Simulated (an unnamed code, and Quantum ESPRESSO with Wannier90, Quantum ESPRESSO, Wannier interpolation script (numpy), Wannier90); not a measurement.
**Do two codes agree on the Hall response of free-standing square W monolayer, spacing 2.603 A?**

Aim: run one cell of free-standing square W monolayer, spacing 2.603 A through two programs and see how far the Hall conductivities agree.

Method: PBE, plane waves, spinors with spin–orbit coupling; Wannier interpolation, in the unnamed code, and Quantum ESPRESSO with Wannier90.

## (1) Set-up

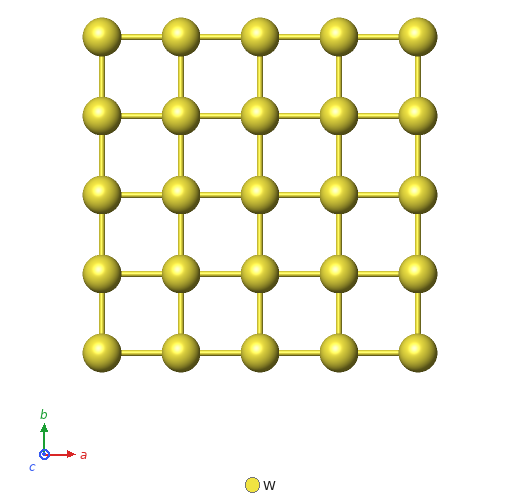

The starting structure, seen from above (tungsten yellow). 4×4×1 cells are drawn. Some periodic images of atoms are drawn too.

The cell holds 1 atom: 1 W. Cell: a = 2.603 Å, b = 2.603 Å, c = 14.000 Å, α = 90.0°, β = 90.0°, γ = 90.0°. model lattice. Vacuum lies along c.

 

## (2) SCF on spinors, the unnamed code

Without spin–orbit coupling the anomalous Hall conductivity of a collinear magnet vanishes, so the run uses two-component states. It also sets the energy scale for the windows of the Wannier step. With the coupling on, the direction of the moments lowers the symmetry and decides which components may be finite. A path through the zone is solved too, as a test for the model.

Starting order: parallel moments, majority spin along (0.00, 0.00, 1.00).

The input, input.yaml:

```yaml
crystal:
  lattice:
    - [2.603, 0.0, 0.0]
    - [0.0, 2.603, 0.0]
    - [0.0, 0.0, 14.0]
  atoms:
    - { symbol: W, position: [0.0, 0.0, 0.5], spin: 1.0, spin_axis: [0.0, 0.0, 1.0] }
kpoints:
  mp_grid: { grid: [8, 8, 1] }
  band_path:
    path: [[0.0, 0.0, 0.0], [0.0, 0.5, 0.0], [0.5, 0.5, 0.0], [0.0, 0.0, 0.0]]
    npoints: 15
scf:
  occupations: { method: fermi_dirac, width: 0.05 }
  n_extra_bands: 14
  max_iter: 120
hamiltonian:
  xc: pbe
  pseudopotentials: { kind: nc_fr }
magnetization:
  noncollinear: true
  spin_orbit: true
basis:
  ecutwfc: 810.0
output:
  write_bands: true
  eigenvalues: true
checkpoint:
  write: ck
```

Launch:

```bash
$ dft run input.yaml --threads 2 --pin off --max-ram 6144MiB --backend cpu --events-out ev --progress --plain --runs-dir out
```

Numbers of over 12 decimals in the logs are rounded to 6 here.

What it wrote:

```text
Warning: basis.ecutwfc = 810 eV is below the records' recommended 1006.821291 eV, and the density's cutoff is lower with it unless basis.ecutrho_ratio is high enough to keep the records' density cutoff: compare with a run at a higher cutoff
scf.n_extra_bands = 14 over 14 filled bands (N_el = 14.0): the run solves 28 bands
Engine: dft, aarch64-unknown-linux-gnu
Pseudopotentials: kind: nc_fr
[...]
k-point 0: bands = [... 10 lower, -4.1237, -4.1237, -1.9301, -1.9301, 0.0783, 0.0783, 2.6006, 2.6006, ... 10 higher]
  k-point 1: bands = [... 10 lower, -3.6275, -3.6275, -1.6858, -1.6858, -0.3920, -0.3920, 2.6368, 2.6368, ... 10 higher]
  k-point 2: bands = [... 10 lower, -2.1293, -2.1293, -1.6194, -1.6194, -0.8188, -0.8188, 2.7643, 2.7643, ... 10 higher]
  k-point 14: bands = [... 10 lower, -1.7073, -1.7073, -1.4053, -1.4053, 1.6338, 1.6338, 6.4423, 6.4423, ... 10 higher]
[key lines of the parts left out:]
SCF converged after 17 iterations
Magnetization: |M| = 0.0000 μB,  M = (+0.0000, -0.0000, +0.0000) μB
Free energy (F): -2064.702618 eV
Fermi energy:    -0.529934 eV
```

The job ended after 35 s (2 threads of Arm Neoverse V2, shared host; peak memory 0.63 GiB; 70 s of CPU time).

This step gave:

- Fermi energy: -0.5299 eV
- magnetization: 0 μB

The moments are lost.

The cutoff lies under the one recommended for these potentials, to save time; total energies need not be converged at it.

## (3) Wannier functions

Hall sums need up to millions of k-points, far too many to solve directly. Wannier functions carry the Hamiltonian from a coarse mesh to any point. States in the frozen window are kept exactly on the mesh, and the wide outer window gives the s and p orbitals states to project on.

Trial orbitals: W 6s, W 6p and W 5d (18 spinor functions). The windows are counted from the Fermi energy of the run before: outer to 38.0 eV above it, frozen to 3.0 eV.

input.yaml, the sections that differ from step 2:

```yaml
kpoints:
  mp_grid: { grid: [8, 8, 1] }
checkpoint:
  read: ck
  post_process_only: true
output:
  wannier:
    kmesh: [5, 5, 1]
    projections:
      - { species: W, l: s, shell: 6 }
      - { species: W, l: p, shell: 6 }
      - { species: W, l: d, shell: 5 }
    seedname: w
    disentanglement:
      window: [-6.9, 37.47]
      frozen_window: [-6.9, 2.47]
      conv_tol: 1.0e-07
      mix: 1.0
    minimise: true
    conv_tol: 1.0e-05
    max_iter: 1500
    write_tb: true
# crystal, scf, hamiltonian, magnetization, basis: as in step 2
```

What it wrote:

```text
[...]
W: the file doesn't list 6p, so it is added from the neutral free atom
[...]
Crystal: 1 atoms, lattice volume = 94.859 Å³
Basis set: ecut = 810 eV, 4945 PW (Γ)
Bands: 28, of which v1, the nominal top of the filled ones, is band 14 counted from 1 (13 counted from 0)
Symmetry: 8 space group operations + 8 with time reversal
[...]
k-points: 15 of 64 (time reversal used)
[...]
Wannier search: line search 1 of at most 1500: gauge-dependent spread (as the search counts it) 12.2107517 Å², largest recent change 2.6e0 Å² and fall left 6.4e-2 Å² against conv_tol 1.0e-5 Å², 0 stops escaped
WARN: <dir> by an estimate from the overlaps, the levels of the selected subspace lie 0.024 eV from the frozen bands on average, midway between mesh points. Up to 0.02 eV counts as a good interpolation. More projections, another frozen window or a finer output.wannier.kmesh can bring them closer
[key lines of the parts left out:]
Magnetization: |M| = 0.0000 μB,  M = (-0.0000, +0.0000, +0.0000) μB
Free energy (F): -2064.702618 eV
Fermi energy:    -0.529934 eV
```

Elapsed: 97 s, on 2 threads; peak memory 0.87 GiB; 3.2 min of CPU time.

This step gave:

```yaml
gauge_invariant_spread: 18.57 Å²
total_spread: 22.56 Å²
line_searches_of_the_spread: 39
subspace_iterations: 230
mean_miss_of_frozen_states_between_mesh_points: 0.02353 eV
```

## (4) Sums over the zone

The spin Berry curvature peaks sharply where spin–orbit coupling splits states near the Fermi energy, so the sum is repeated on finer meshes, and a temperature smooths the occupation step.

A script picks the subspace from the projections, lowers the spread by a short descent, and takes spin and orbital operators from the orthonormalised projections. Pairs of states closer than 0.02 eV are damped in the spin and orbital sums (the key broadening serves the optics alone). Meshes are rounded to multiples of the Wannier mesh, and the results are averaged over the point group, which imposes its zeros and equalities. The tops of the windows are set anew from the energies on the Wannier mesh. The key l_leaves_out drops the listed p shells from the orbital operator. The cell holds 14.0 Å along the normal, vacuum included. Logs give S/cm of that cell; tables and results give the sheet's conductance, and components with a current or field along the normal have no meaning. The axis is that of the majority spin, which the programs print as a positive magnetization.

The input, berry.in:

```
seed = w
model = projections
fermi_energy = -0.52993
temperature = 300
threads = 2
electrons = 6
meshes = 65 65 1  135 135 1  200 200 1
reduce_mesh = true
outer_window = -6.9 37.37
frozen_window = -6.9 2.47
subspace_iterations = 15
spread_steps = 150
start = atomic
l_leaves_out = 2  # p shells of the metals
broadening = 0.1
bands_file = bands.tsv
path = 0 0 0  0 0.5 0  0.5 0.5 0  0 0 0
check_window = 1.5
```

Launch:

```bash
$ python berry.py berry.in
```

What it wrote:

```text
Wannier interpolation of Berry-phase quantities

 bands 118, functions 18, k-points 25 (5 5 1), neighbours 6
 states in the outer window: 102 to 108; frozen: 8 to 12
 subspace: Omega_I = 18.0642 A^2 after 15 iterations; least singular value of the projections 4.76e-02; spread descent 150 steps; share on the trial orbitals 0.9325
 total spread 22.2515 A^2
   n      centre (A)                     spread (A^2)
   1    0.0186   -0.0147    6.9993     1.1946
   2    0.0667    0.0775    6.9978     1.2239
   3    0.3994    0.3398    7.6323     1.2721
   4    0.4198    0.3071    7.7563     1.2634
   5   -0.4608    0.3026    7.6931     1.2496
   6   -0.4749    0.1934    7.7053     1.2862
[...]
sums are averaged over 32 operations of the point group (16 with time reversal)
 Fermi level of the model for 6 electrons at 300 K: -0.5160 eV (+14 meV from the typed one)

 bands on the path within 1.5 eV of the Fermi level: miss against the run's own, r.m.s. 25.6 meV, largest 98 meV (398 levels)
 model ready after 3 s

 anomalous Hall conductivity at the Fermi level (S/cm)
   mesh            T = 0: yz          zx          xy    |  T: yz          zx          xy       seconds   points summed
   65   65    1          0.0         0.0         0.0  |         0.0         0.0         0.0       1.0      4225
  135  135    1          0.0         0.0         0.0  |         0.0         0.0         0.0       0.7      2625
  200  200    1          0.0         0.0         0.0  |         0.0         0.0         0.0       1.4      5775
 mesh 65 65 1: spin Hall z:xy x:yz y:zx     -58.5      -7.0     -17.6; orbital    1042.8    -352.8     446.1; Nernst   0.000   0.000   0.000
 mesh 135 135 1: spin Hall z:xy x:yz y:zx     -60.6      -6.7     -17.5; orbital    1043.7    -353.0     447.5; Nernst   0.000   0.000   0.000
 mesh 200 200 1: spin Hall z:xy x:yz y:zx     -59.4      -6.6     -17.5; orbital    1043.9    -352.9     447.6; Nernst   0.000   0.000   0.000
 largest part removed by the averaging on the shifted mesh 65 65 1 (noise of model and mesh): ahc 1, shc 18, ohc 9

 at the Fermi level, T = 300 K: states below 5.999, density of states 1.547 /eV a cell
[...]
plasma energies xx yy zz (eV):    5.423    5.423    0.000
[...]
spin Hall conductivity ((hbar/e) S/cm); rows current, columns field
   x         0.0        0.0        0.0
             0.0        0.0       -6.6
             0.0       17.5        0.0
   y         0.0        0.0        6.6
             0.0        0.0        0.0
           -17.5        0.0        0.0
   z         0.0      -59.4        0.0
            59.4        0.0        0.0
             0.0        0.0        0.0
 orbital (atom-centred) Hall conductivity ((hbar/e) S/cm); rows current, columns field
   x         0.0        0.0        0.0
             0.0        0.0     -352.9
             0.0     -447.6        0.0
   y         0.0        0.0      352.9
             0.0        0.0        0.0
           447.6        0.0        0.0
   z         0.0     1043.9        0.0
         -1043.9        0.0        0.0
             0.0        0.0        0.0
[...]
done after 6 s
```

Run time: 6.4 s. Hardware: 2 threads; peak memory 0.21 GiB; 9.7 s of CPU time.

The model follows the run's bands within 1.5 eV of the Fermi energy to 26 meV r.m.s. and 98 meV at worst, inside the 50 and 400 meV that were set as limits.

On the meshes from coarse to fine the spin Hall component z:xy at 300 K reads -0.211, -0.219 and -0.215 (hbar/e) e²/h. The last step changes it by about 2 %, so at the Fermi energy the sum has settled for this model.

T = 300 K, mesh [200, 200, 1]. Table of spin Hall conductivity, z:xy by shift of the Fermi energy, zero at the neutral filling:

```
shift of the Fermi energy (eV)  spin Hall conductivity, z:xy ((hbar/e) e²/h)
                          -1.4                                         -2.04
                          -1.2                                         -1.00
                          -1.0                                         -1.09
                          -0.8                                        -0.161
                          -0.6                                       -0.0250
                          -0.4                                        -0.085
                          -0.2                                        -0.269
                           0.0                                        -0.215
                           0.2                                        -0.165
                           0.4                                         0.378
                           0.6                                          2.19
                           0.8                                         0.911
                           1.0                                         0.104
                           1.2                                        -0.179
                           1.4                                        -0.450
```

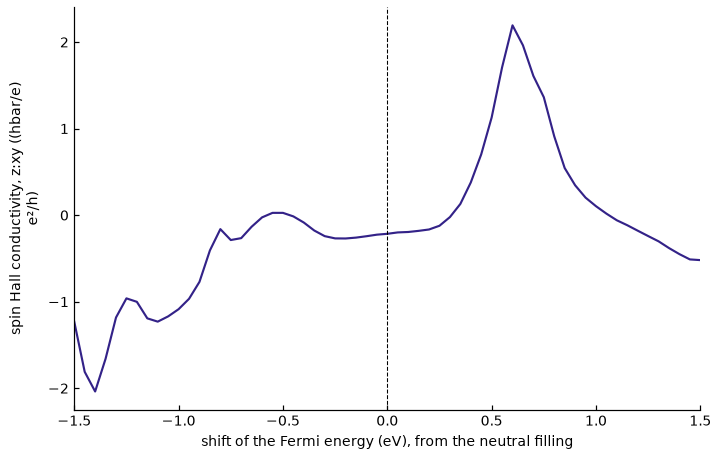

Spin Hall conductivity, z:xy against shift of the Fermi energy.

## (5) Self-consistent run, Quantum ESPRESSO

The second program starts from the same cell and the same pattern of moments (typed as fractions of the valence charge, somewhat larger).

Starting order: parallel moments, majority spin along (0.00, 0.00, 1.00).

The input, scf.in:

```
&control
  calculation = 'scf', prefix = 'w', outdir = './tmp', pseudo_dir = './pseudo'
/
&system
  ibrav = 0, nat = 1, ntyp = 1
  ecutwfc = 63
  occupations = 'smearing', smearing = 'fd', degauss = 0.003675
  nbnd = 29
  noncolin = .true., lspinorb = .true.
  starting_magnetization(1) = 0.107, angle1(1) = 0.0000, angle2(1) = 0.0000
/
&electrons
  conv_thr = 1e-09, mixing_beta = 0.4, mixing_mode = 'plain', electron_maxstep = 100
/
CELL_PARAMETERS angstrom
 2.60300000 0.00000000 0.00000000
 0.00000000 2.60300000 0.00000000
 0.00000000 0.00000000 14.00000000
ATOMIC_SPECIES
 W 1.0 W.upf
ATOMIC_POSITIONS crystal
 W 0.00000000 0.00000000 0.50000000
K_POINTS automatic
 8 8 1 0 0 0
```

Launch:

```bash
$ OMP_NUM_THREADS=1 mpirun -n 2 pw.x -nk 2 -in scf.in > scf.out
```

What it wrote:

```text
[excerpt: banner, timings and solver notes left out]
Program PWSCF v.7.5 starts
     bravais-lattice index     =            0
     lattice parameter (alat)  =       4.9190  a.u.
     unit-cell volume          =     640.1371 (a.u.)^3
     number of atoms/cell      =            1
     number of atomic types    =            1
     number of electrons       =        14.00
     number of Kohn-Sham states=           29
[...]
Called by *egterg:
     Called by h_psi:
     General routines
     Parallel routines
=------------------------------------------------------------------------------=
   JOB DONE.
=------------------------------------------------------------------------------=
=------------------------------------------------------------------------------=
   JOB DONE.
=------------------------------------------------------------------------------=
[key lines of the parts left out:]
total magnetization       =     0.00     0.00     0.00 Bohr mag/cell
!    total energy              =    -151.75292015 Ry
the Fermi energy is    -0.5299 ev
convergence has been achieved in  14 iterations
```

This step gave:

```yaml
fermi_energy: -0.5299 eV
magnetization: 0, 0, 0 μB
absolute_magnetization: 0 μB
```

The moments are lost.

## (6) Non-self-consistent run

This interface needs every point of a uniform mesh, without symmetry, and many empty states for the outer window.

The input, nscf.in:

```
&control
  calculation = 'nscf', prefix = 'w', outdir = './tmp', pseudo_dir = './pseudo', verbosity = 'low'
/
&system
  ibrav = 0, nat = 1, ntyp = 1
  ecutwfc = 63
  occupations = 'smearing', smearing = 'fd', degauss = 0.003675
  nbnd = 89
  noncolin = .true., lspinorb = .true.
  starting_magnetization(1) = 0.107, angle1(1) = 0.0000, angle2(1) = 0.0000
  nosym = .true., noinv = .true.
/
&electrons
  conv_thr = 1e-09, mixing_beta = 0.4, mixing_mode = 'plain', electron_maxstep = 100, diago_full_acc = .true.
/
CELL_PARAMETERS angstrom
 2.60300000 0.00000000 0.00000000
 0.00000000 2.60300000 0.00000000
 0.00000000 0.00000000 14.00000000
ATOMIC_SPECIES
 W 1.0 W.upf
ATOMIC_POSITIONS crystal
 W 0.00000000 0.00000000 0.50000000
K_POINTS crystal
25
 0.0000000000 0.0000000000 0.0000000000 0.04000000
 0.0000000000 0.2000000000 0.0000000000 0.04000000
 0.0000000000 0.4000000000 0.0000000000 0.04000000
 ... (the rest of the uniform mesh)
```

Launch:

```bash
$ OMP_NUM_THREADS=1 mpirun -n 2 pw.x -nk 2 -in nscf.in > nscf.out
```

What it wrote:

```text
[excerpt: banner, timings and solver notes left out]
[banner, memory and clock lines left out]
     bravais-lattice index     =            0
     lattice parameter (alat)  =       4.9190  a.u.
     unit-cell volume          =     640.1371 (a.u.)^3
     number of atoms/cell      =            1
     number of atomic types    =            1
     number of electrons       =        14.00
     number of Kohn-Sham states=           89
     kinetic-energy cutoff     =      63.0000  Ry
     charge density cutoff     =     252.0000  Ry
[...]
21.9258  21.9260  22.2074  22.2076  23.4388  23.4389  23.4809  23.4811
    23.5995  23.5996  24.7428  24.7431  25.9064  25.9067  26.7025  26.7028
    27.1310  27.1311  27.2268  27.2271  28.6135  28.6138  29.4204  29.4207
    30.6041  30.6041  30.9318  30.9319  31.6715  31.6719  31.9273  31.9274
    32.0246
     the Fermi energy is    -0.8615 ev
     (compare with:    -0.5299 eV, computed in scf)
     XML data file, pseudopotentials, collected wavefunctions
```

## (7) Overlaps, projections and spin matrices

Overlaps between neighbouring points give spreads and the position operator; the spin matrices serve the spin current.

The input, pw2wan.in:

```
&inputpp
  outdir = './tmp', prefix = 'w', seedname = 'w'
  write_mmn = .true., write_amn = .true., write_spn = .true., spn_formatted = .true.
/
```

Launch:

```bash
$ OMP_NUM_THREADS=1 mpirun -n 2 pw2wannier90.x -in pw2wan.in > pw2wannier90.out
```

What it wrote:

```text
[excerpt: banner, timings and solver notes left out]
[banner, memory and clock lines left out]
     Reading nscf_save data
     ./tmp/w.save/
     IMPORTANT: XC functional enforced from input :
     Exchange-correlation= PBE
                           (   1   4   3   4   0   0   0)
     Any further DFT definition will be discarded
     Please, verify this is what you really want
     Reading collected, re-writing distributed wavefunctions
      Spin CASE ( non-collinear )
  Wannier mode is: standalone
  -----------------
  *** Reading nnkp
  -----------------
[...]
0.000000    0.000000    2.689205  1  1  1    1.000000
[... cut ...]
  *** Compute  A projections
  Number of local k points =       25
  AMN calculated
  ---------------
  *** Compute  M
  ---------------
  Number of local k points =       25
  MMN calculated
  ------------------
  *** Compute  Spin
  ------------------
  Number of local k points =       25
  SPIN calculated
  *** Orbital terms are not computed
  *** SHC terms are not computed
  ----------------
  *** Write bands
  ----------------
  *** Plot info is not printed
  *** Parity info is not printed
  ------------
  *** Stop pp
  ------------
     Internal routines:
     Internal routines:
```

## (8) Wannier90

The subspace is chosen for smoothness across the zone with the frozen states kept; with no localisation steps the functions are the projections of the trial orbitals on that subspace.

The input, w.win:

```
num_wann = 18
num_bands = 81
exclude_bands = 1-8
dis_win_max = 28.33
dis_froz_max = 2.47
dis_num_iter = 100
dis_conv_tol = 1e-7
dis_mix_ratio = 0.8
num_iter = 0
conv_tol = 1e-6
conv_window = 4
num_print_cycles = 50
guiding_centres = true
spinors = true
spn_formatted = true
write_u_matrices = true
begin projections
f=0.000000,0.000000,0.500000:s;p;d
end projections
begin unit_cell_cart
ang
 2.60300000 0.00000000 0.00000000
 0.00000000 2.60300000 0.00000000
 0.00000000 0.00000000 14.00000000
end unit_cell_cart
begin atoms_frac
W 0.00000000 0.00000000 0.50000000
end atoms_frac
mp_grid = 5 5 1
begin kpoints
 0.0000000000 0.0000000000 0.0000000000
 0.0000000000 0.2000000000 0.0000000000
 0.0000000000 0.4000000000 0.0000000000
 ... (the rest of the uniform mesh)
end kpoints
```

Launch:

```bash
$ OMP_NUM_THREADS=1 mpirun -n 2 wannier90.x w > wannier90.out
```

What it wrote:

```text
[excerpt: banners, tables of k-points and intermediate centres left out]
                                    SYSTEM
                                    ------
                              Lattice Vectors (Ang)
                    a_1     2.603000   0.000000   0.000000
                    a_2     0.000000   2.603000   0.000000
                    a_3     0.000000   0.000000  14.000000
                   Unit Cell Volume:      94.85853  (Ang^3)
                        Reciprocal-Space Vectors (Ang^-1)
                    b_1     2.413825   0.000000   0.000000
[...]
 All done: wannier90 exiting
```

Wannier90's subspace iteration was stopped at its cap, which is common practice; the check of the interpolation is the first test of the model.

This step gave:

- gauge-invariant spread: 20.55 Å²
- diagonal spread: 0.004340 Å²
- off-diagonal spread: 12.57 Å²
- total spread: 33.13 Å²

Interpolated by postw90 (geninterp) along a path through the zone, the model misses the run's bands near the Fermi energy by 37 meV r.m.s. (143 meV at most).

(Part 1 of 2 ends here.)

[Logs and program files are shortened in this print: banners, set-up blocks, solver, clock and traceback lines can be left out without a mark of their own.]

[Logs are printed without paths, hosts, clocks, repeated set-up lines and the standing remarks that a program may print on its own settings, such as how far it seeks lower states.]

[Hosts, paths, dates, database ids (printed as entryN), source tags and the programs' standing remarks are cut or masked in the printed files.]

[Where a cell is said to come from a database of computed structures, the database is the Materials Project.]

[Lattice constants of own cells that a recipe calls measured were typed without a cited source.]
